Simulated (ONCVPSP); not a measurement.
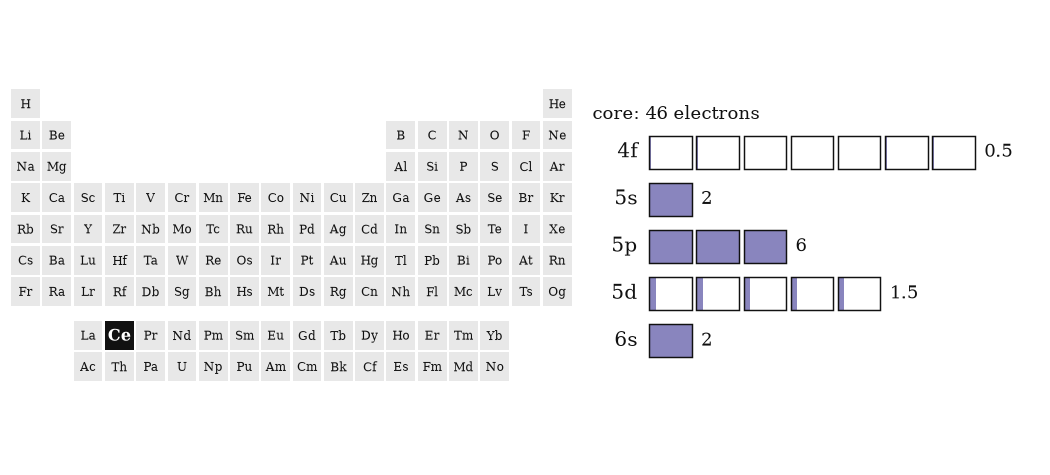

Left, the place of cerium in the periodic table; right, the valence shells of the reference configuration: a box for each of the 2l + 1 orbitals, shaded by the share of the shell that is filled, with the electron count at the right.

Ce: pseudopotential generation

- system: cerium (Ce, Z = 58), core [Kr] 4d10, reference valence 4f0.5 5s2 5p6 5d1.5 6s2, valence charge 12.
- method: ONCV potential, PBE, scalar-relativistic, made with ONCVPSP 4.0.1

### The input
```
# ATOM AND REFERENCE CONFIGURATION
# atsym  z   nc   nv     iexc    psfile
  Ce 58.00    9    5        4      upf
#
#   n    l    f
    1    0    2.00
    2    0    2.00
    2    1    6.00
    3    0    2.00
    3    1    6.00
    3    2   10.00
    4    0    2.00
    4    1    6.00
    4    2   10.00
    4    3    0.50
    5    0    2.00
    5    1    6.00
    5    2    1.50
    6    0    2.00
#
# PSEUDOPOTENTIAL AND OPTIMIZATION
# lmax
    3
#
#   l,   rc,      ep,       ncon, nbas, qcut
    0    2.45    0.00    3    8    5.30
    1    2.05    0.00    4    9    8.60
    2    2.40    0.00    3    6    4.40
    3    1.20    0.00    4    9   13.20
#
# LOCAL POTENTIAL
# lloc, lpopt,  rc(5),   dvloc0
    4    4    0.90    2.00
#
# VANDERBILT-KLEINMAN-BYLANDER PROJECTORs
# l, nproj, debl
    0    2    1.80
    1    2    2.70
    2    2    0.70
    3    2    1.80
#
# MODEL CORE CHARGE
# icmod, fcfact, rcfact
    0    0.00    0.00
#
# LOG DERIVATIVE ANALYSIS
# epsh1, epsh2, depsh
   -3.00    5.00    0.02
#
# OUTPUT GRID
# rlmax, drl
    6.00    0.01
#
# TEST CONFIGURATIONS
# ncnf
    4
# nvcnf
#   n    l    f
    5
    4    3    1.00
    5    0    2.00
    5    1    6.00
    5    2    1.00
    6    0    2.00
#
    5
    4    3    1.00
    5    0    2.00
    5    1    6.00
    5    2    1.00
    6    0    1.00
#
    5
    4    3    1.00
    5    0    2.00
    5    1    6.00
    5    2    1.00
    6    0    0.00
#
    5
    4    3    1.00
    5    0    1.00
    5    1    6.00
    5    2    1.00
    6    0    2.00
#
```

Command:
```bash
oncvpsp.x < Ce.dat > Ce.out
```

### The program's output (extracts)
```
ONCVPSP  (Optimized Norm-Conservinng Vanderbilt PSeudopotential)
scalar-relativistic version 4.0.1

#   n    l    f        energy (Ha)
    1    0    2.00    -1.4800699E+03
    2    0    2.00    -2.3710108E+02
    2    1    6.00    -2.1235179E+02
    3    0    2.00    -5.1189929E+01
    3    1    6.00    -4.3320146E+01
    3    2   10.00    -3.2143665E+01
    4    0    2.00    -1.0474049E+01
    4    1    6.00    -7.9010472E+00
    4    2   10.00    -4.1966535E+00
    4    3    0.50    -3.0449957E-01
    5    0    2.00    -1.5521882E+00
    5    1    6.00    -9.0076953E-01
    5    2    1.50    -1.3103966E-01
    6    0    2.00    -1.4248049E-01

Reference configufation results
  iterations    27
  all-electron total energy (Ha)   -8.86039124D+03

Begin loop to  construct optimized pseudo wave functions
and semi-local pseudopoentials for all angular momenta

Calculating optimized projector #   1

 for l=   0

    Fraction of norm inside rc  0.958448
    Optimizing pswf for qcut=   5.31 a_B^-1,  ecut=  14.09 Ha
    Residual kinetic energy error=  3.38D-07 Ha

    Energy error per electron        Cutoff
         Ha          eV             Ha
         0.01000     0.27211        6.28
         0.00100     0.02721        8.74
         0.00010     0.00272       10.65
         0.00001     0.00027       12.09

Calculating optimized projector #   2

 for l=   0

    Fraction of norm inside rc  0.076257
    Optimizing pswf for qcut=   5.31 a_B^-1,  ecut=  14.09 Ha
    Residual kinetic energy error=  3.23D-07 Ha

    Energy error per electron        Cutoff
         Ha          eV             Ha
         0.01000     0.27211        4.35
         0.00100     0.02721        8.07
         0.00010     0.00272       10.36
         0.00001     0.00027       11.97

   Wellstate for l =  1  n =  7
     eigenvalue =   1.7992
     asymptotic potential =   2.2992
     half-point radius =  3.8567

Calculating optimized projector #   1

 for l=   1

    Fraction of norm inside rc  0.739942
    Optimizing pswf for qcut=   8.59 a_B^-1,  ecut=  36.90 Ha
    Residual kinetic energy error=  2.72D-09 Ha

    Energy error per electron        Cutoff
         Ha          eV             Ha
         0.01000     0.27211       12.91
         0.00100     0.02721       17.92
         0.00010     0.00272       21.98
         0.00001     0.00027       25.37

Calculating optimized projector #   2

 for l=   1

    Fraction of norm inside rc  0.112431
    Optimizing pswf for qcut=   8.59 a_B^-1,  ecut=  36.90 Ha
    Residual kinetic energy error=  1.47D-09 Ha

    Energy error per electron        Cutoff
         Ha          eV             Ha
         0.01000     0.27211       13.95
         0.00100     0.02721       19.10
         0.00010     0.00272       23.33
         0.00001     0.00027       26.84

   Wellstate for l =  2  n =  6
     eigenvalue =   0.5690
     asymptotic potential =   1.0690
     half-point radius =  4.8747

Calculating optimized projector #   1

 for l=   2

    Fraction of norm inside rc  0.439874
    Optimizing pswf for qcut=   4.41 a_B^-1,  ecut=   9.72 Ha
    Residual kinetic energy error=  2.66D-06 Ha

    Energy error per electron        Cutoff
         Ha          eV             Ha
         0.01000     0.27211        4.72
         0.00100     0.02721        6.46
         0.00010     0.00272        7.93
         0.00001     0.00027        9.09

Calculating optimized projector #   2

 for l=   2

    Fraction of norm inside rc  0.217637
    Optimizing pswf for qcut=   4.41 a_B^-1,  ecut=   9.72 Ha
    Residual kinetic energy error=  6.55D-06 Ha

    Energy error per electron        Cutoff
         Ha          eV             Ha
         0.01000     0.27211        5.19
         0.00100     0.02721        6.94
         0.00010     0.00272        8.34
         0.00001     0.00027        9.58

   Wellstate for l =  3  n =  5
     eigenvalue =   1.4955
     asymptotic potential =   1.9955
     half-point radius =  2.5470

Calculating optimized projector #   1

 for l=   3

    Fraction of norm inside rc  0.696886
    Optimizing pswf for qcut=  13.18 a_B^-1,  ecut=  86.90 Ha
    Residual kinetic energy error=  6.49D-05 Ha

    Energy error per electron        Cutoff
         Ha          eV             Ha
         0.01000     0.27211       67.30
         0.00100     0.02721       76.86
         0.00010     0.00272       84.86
         0.00001     0.00027      226.12

Calculating optimized projector #   2

 for l=   3

    Fraction of norm inside rc  0.136112
    Optimizing pswf for qcut=  13.18 a_B^-1,  ecut=  86.90 Ha
    Residual kinetic energy error=  1.01D-04 Ha

    Energy error per electron        Cutoff
         Ha          eV             Ha
         0.01000     0.27211       66.97
         0.00100     0.02721       78.35
         0.00010     0.00272       87.68
         0.00001     0.00027      159.40

Construct Vanderbilt / Kleinmman-Bylander projectors

B matrix Hermiticity error, ll=   0
   1   2    1.0018E-04

  Orthonormal projector coefficients  1.2312E+01  8.8879E-01

B matrix Hermiticity error, ll=   1
   1   2   -2.7185E-04

  Orthonormal projector coefficients  1.1428E+01  1.0124E+00

B matrix Hermiticity error, ll=   2
   1   2    4.6134E-05

  Orthonormal projector coefficients  5.6470E+00  3.4628E-01

B matrix Hermiticity error, ll=   3
   1   2    4.0350E-04

  Orthonormal projector coefficients -1.4781E+01 -3.9979E+00

Pseudoatom total energy  -38.560661

Diagnostic tests using Vanderbilt-Kleinman-Bylander pseudopotentials
  1 or more projectors used as specified by nproj input data

   l    rcore       rmatch      e in        delta e   norm test  slope test

   0   2.4620764   2.5368304  -1.5521882   0.0000035   1.0001268   1.0001218
   0   2.4620764   2.5368304  -0.1424805   0.0000020   1.0000274   1.0000114

   1   2.0576054   2.1200788  -0.9007695  -0.0000043   1.0000636   1.0000741
   1   2.0576054   2.1200788   1.7992305   0.0000314   1.0004661   1.0004661

   2   2.4038624   2.4768488  -0.1310397   0.0000017   1.0000363   1.0000570
   2   2.4038624   2.4768488   0.5689604   0.0000008   1.0001512   1.0001512

   3   1.2010023   1.2374673  -0.3044996   0.0000228   1.0002051   1.0001564
   3   1.2010023   1.2374673   1.4955004   0.0000015   1.0004624   1.0004624

 Testing for bound ghosts
   n   l    E NL Schr. Eq   E Basis Diag.   E Cutoff

       0                       -4.704030     43.69  WARNING - GHOST(-)
   1   0       -1.552185       -1.552146     43.69
   2   0       -0.142479       -0.125605     43.69

   2   1       -0.900774       -0.900729     93.40

   3   2       -0.131038       -0.127482     31.73

   4   3       -0.304477       -0.298644    342.03

 Testing for highly-localized positive-energy ghosts
       l    <radius>/rc     E Basis Diag.   E Cutoff

       1        0.232880        2.453905     93.40  WARNING - GHOST(+)

Test configuration 0

   n   l     f        eae           eps        diff
   1   0  2.0000-1480.06987436
   2   0  2.0000 -237.10108381
   2   1  6.0000 -212.35179293
   3   0  2.0000  -51.18992869
   3   1  6.0000  -43.32014630
   3   2 10.0000  -32.14366463
   4   0  2.0000  -10.47404906
   4   1  6.0000   -7.90104724
   4   2 10.0000   -4.19665354
   4   3  0.5000   -0.30449957   -0.30447679    2.28D-05
   5   0  2.0000   -1.55218819   -1.55218465    3.54D-06
   5   1  6.0000   -0.90076953   -0.90077384   -4.31D-06
   5   2  1.5000   -0.13103966   -0.13103793    1.73D-06
   6   0  2.0000   -0.14248049   -0.14247851    1.99D-06

    Total energies and differences
      AE_ref= -8.86039124D+03  AE_tst= -8.86039124D+03  dif=  0.00D+00
      PS_ref= -3.85606605D+01  PS_tst= -3.85606605D+01  dif=  7.11D-15
      PSP excitation error= -7.11D-15

Test configuration 1

   n   l     f        eae           eps        diff
   1   0  2.0000-1479.94110866
   2   0  2.0000 -236.95921040
   2   1  6.0000 -212.21215917
   3   0  2.0000  -51.02550606
   3   1  6.0000  -43.15622483
   3   2 10.0000  -31.98186178
   4   0  2.0000  -10.32482030
   4   1  6.0000   -7.75631720
   4   2 10.0000   -4.06023881
   4   3  1.0000   -0.19776557   -0.20308664   -5.32D-03
   5   0  2.0000   -1.49165757   -1.48448668    7.17D-03
   5   1  6.0000   -0.85351103   -0.85468618   -1.18D-03
   5   2  1.0000   -0.11241853   -0.11363429   -1.22D-03
   6   0  2.0000   -0.13761889   -0.13717870    4.40D-04

    Total energies and differences
      AE_ref= -8.86039124D+03  AE_tst= -8.86045642D+03  dif= -6.52D-02
      PS_ref= -3.85606605D+01  PS_tst= -3.86263333D+01  dif= -6.57D-02
      PSP excitation error=  4.93D-04

Test configuration 2

   n   l     f        eae           eps        diff
   1   0  2.0000-1480.16007880
   2   0  2.0000 -237.17727305
   2   1  6.0000 -212.43027002
   3   0  2.0000  -51.24341272
   3   1  6.0000  -43.37413539
   3   2 10.0000  -32.19975493
   4   0  2.0000  -10.54259113
   4   1  6.0000   -7.97405561
   4   2 10.0000   -4.27786647
   4   3  1.0000   -0.41470364   -0.42094281   -6.24D-03
   5   0  2.0000   -1.70862914   -1.70166747    6.96D-03
   5   1  6.0000   -1.06993806   -1.07090439   -9.66D-04
   5   2  1.0000   -0.31469321   -0.31577229   -1.08D-03
   6   0  1.0000   -0.31201117   -0.31131171    6.99D-04

    Total energies and differences
      AE_ref= -8.86039124D+03  AE_tst= -8.86023334D+03  dif=  1.58D-01
      PS_ref= -3.85606605D+01  PS_tst= -3.84037746D+01  dif=  1.57D-01
      PSP excitation error=  1.02D-03

Test configuration 3

   n   l     f        eae           eps        diff
   1   0  2.0000-1480.41747061
   2   0  2.0000 -237.43339831
   2   1  6.0000 -212.68646148
   3   0  2.0000  -51.49912321
   3   1  6.0000  -43.62985240
   3   2 10.0000  -32.45548012
   4   0  2.0000  -10.79787533
   4   1  6.0000   -8.22927087
   4   2 10.0000   -4.53288251
   4   3  1.0000   -0.66805954   -0.67590803   -7.85D-03
   5   0  2.0000   -1.96141576   -1.95495843    6.46D-03
   5   1  6.0000   -1.32058656   -1.32140664   -8.20D-04
   5   2  1.0000   -0.54588356   -0.54678452   -9.01D-04

    Total energies and differences
      AE_ref= -8.86039124D+03  AE_tst= -8.85982612D+03  dif=  5.65D-01
      PS_ref= -3.85606605D+01  PS_tst= -3.79972967D+01  dif=  5.63D-01
      PSP excitation error=  1.76D-03

Test configuration 4

   n   l     f        eae           eps        diff
   1   0  2.0000-1480.40597017
   2   0  2.0000 -237.41602049
   2   1  6.0000 -212.66944356
   3   0  2.0000  -51.47792393
   3   1  6.0000  -43.60870044
   3   2 10.0000  -32.43465018
   4   0  2.0000  -10.77200088
   4   1  6.0000   -8.20277572
   4   2 10.0000   -4.50422375
   4   3  1.0000   -0.61969432   -0.64024000   -2.05D-02
   5   0  1.0000   -1.88167456   -1.88439296   -2.72D-03
   5   1  6.0000   -1.22271900   -1.22582881   -3.11D-03
   5   2  1.0000   -0.41277365   -0.41382536   -1.05D-03
   6   0  2.0000   -0.36201226   -0.36195639    5.59D-05

    Total energies and differences
      AE_ref= -8.86039124D+03  AE_tst= -8.85877565D+03  dif=  1.62D+00
      PS_ref= -3.85606605D+01  PS_tst= -3.69474915D+01  dif=  1.61D+00
      PSP excitation error=  2.42D-03
```

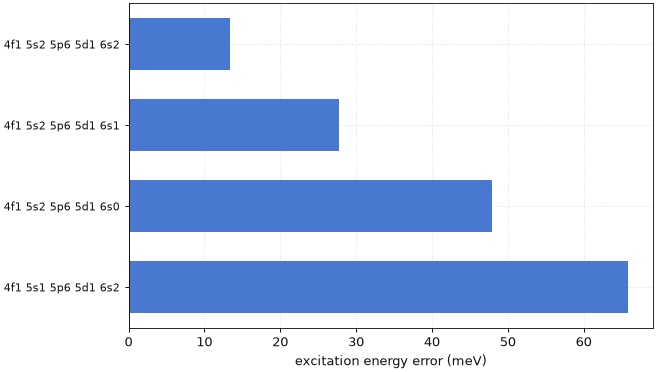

Errors, all-electron minus pseudo, of the energies of valence configurations relative to the unpolarised reference 4f0.5 5s2 5p6 5d1.5 6s2.

- Worst configuration: 4f1 5s1 5p6 5d1 6s2 (charge +1): the error is +66 meV on an all-electron energy of +43.96 eV relative to the reference, or 0.15 %.
- Errors in meV: 4f1 5s2 5p6 5d1 6s2: +13; 4f1 5s2 5p6 5d1 6s1: +28; 4f1 5s2 5p6 5d1 6s0: +48; 4f1 5s1 5p6 5d1 6s2: +66. The potential isn't sound: its ghost test gives GHOST(-) flagged for s at -128.0 eV; GHOST(+) flagged for p at 66.8 eV.

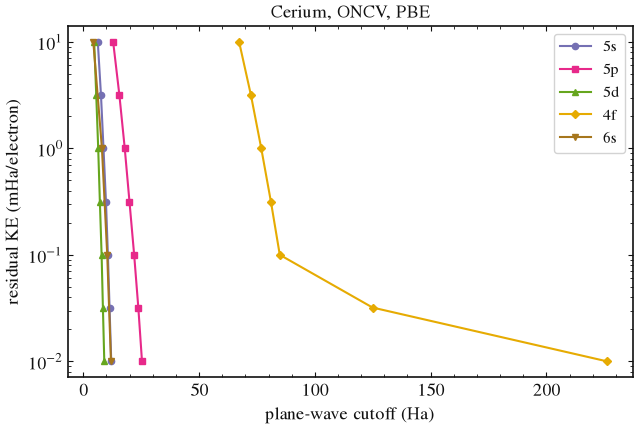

Residual kinetic energy of the pseudo-waves (the first of each channel, and further valence shells) beyond the plane-wave cutoff, as the generator prints it.

- Hardest wave at 1 mHa per electron: 4f, with rc = 1.20 bohr and qcut = 13.2 1/bohr. The optimisation minimises, but can't always remove, the kinetic energy above qcut²/2 = 87.1 Ha, and a larger rc would as a rule soften the wave at some cost in transferability.
- Cutoffs for the occupied states: 77 Ha for 1 mHa and 85 Ha for 0.1 mHa per electron. The first is set by 4f.
- Cutoffs for 1 mHa per electron: 4f: 77 Ha; 5p: 18 Ha; 5s: 8.7 Ha; 6s: 8.1 Ha; 5d: 6.5 Ha.

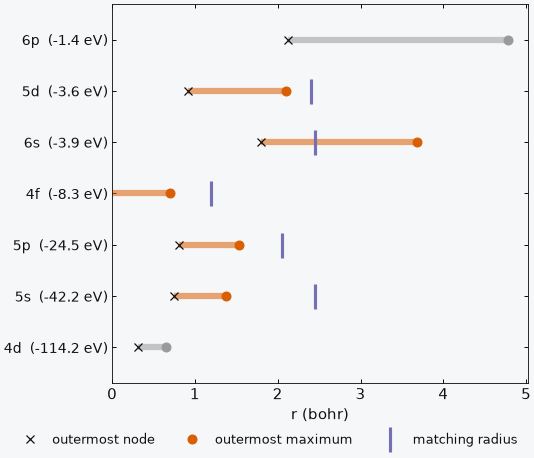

Outer shells of the all-electron reference atom: each bar runs from the outermost node (or the nucleus) to the outermost maximum of u(r); the tick is the radius chosen for the pseudo-wave. Shells without a tick have no pseudo-wave of their own. Levels, nodes and maxima are from ld1.x, scalar-relativistic.

- Radii against the shells: 5s: 2.45 bohr, outside the maximum; 5p: 2.05 bohr, outside the maximum; 4f: 1.20 bohr, outside the maximum; 6s: 2.45 bohr, between node and maximum; 5d: 2.40 bohr, outside the maximum.

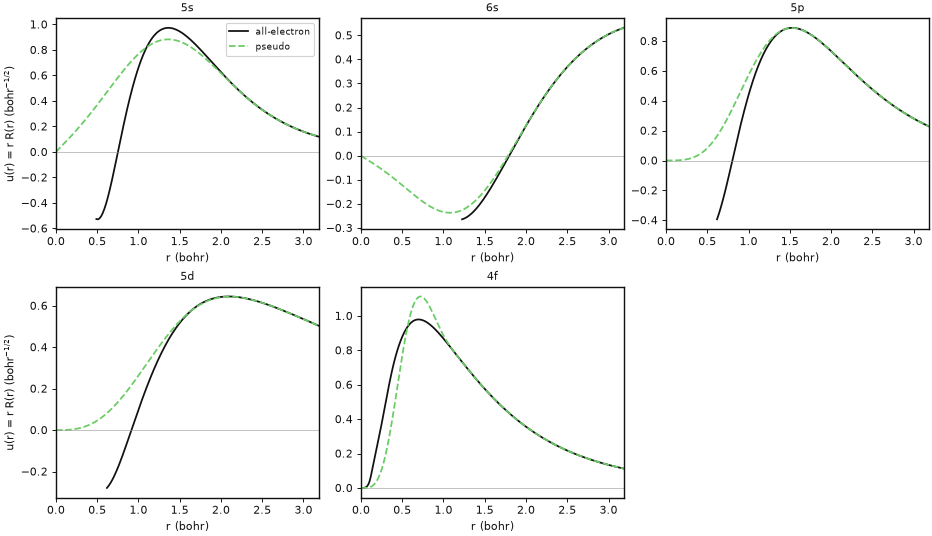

All-electron valence functions (solid) with their pseudo partners (dashed). The innermost oscillations of some all-electron curves aren't drawn. Reference configuration 4f0.5 5s2 5p6 5d1.5 6s2.

- Matching radii: 5s at 2.45 bohr; 6s at 2.45 bohr; 5p at 2.05 bohr; 5d at 2.40 bohr; 4f at 1.20 bohr. The curves merge smoothly, so the plot gives these only roughly.
- Nodes of the pseudo-waves: 5s has no node; 6s has a node at about 1.8 bohr; 5p has no node; 5d has no node; 4f has no node. A node in 6s is expected, since a lower shell of the same l is also in the valence and the two must stay orthogonal.
- Cutoffs needed: 77 Ha (loose) and 85 Ha (tight), as the cutoffs at which the residual kinetic energy of the hardest occupied pseudo-wave falls to 1 and 0.1 mHa per electron.

### Results in brief

- outcome: generated, with a ghost state
- cutoffs needed: 77 Ha and 85 Ha (the cutoffs at which the residual kinetic energy of the hardest occupied pseudo-wave falls to 1 and 0.1 mHa per electron)
- ghost test: GHOST(-) flagged for s at -128.0 eV; GHOST(+) flagged for p at 66.8 eV
- largest excitation error: +66 meV (all-electron minus pseudo) for 4f1 5s1 5p6 5d1 6s2, out of 4 test configurations
- range over which the phases arctan(r R′/R) at the test radius agree within 0.05 rad (a looser test near the poles than one of phase shifts): s: up to about 3.9 Ha; p: up to about 2.4 Ha; d: up to about 2.2 Ha; f: over the whole range computed
- hardware: 1 CPU thread, shared host
- wall time: 11 s

### Notes

The potential has a bound ghost state, so it can't be used as it stands.
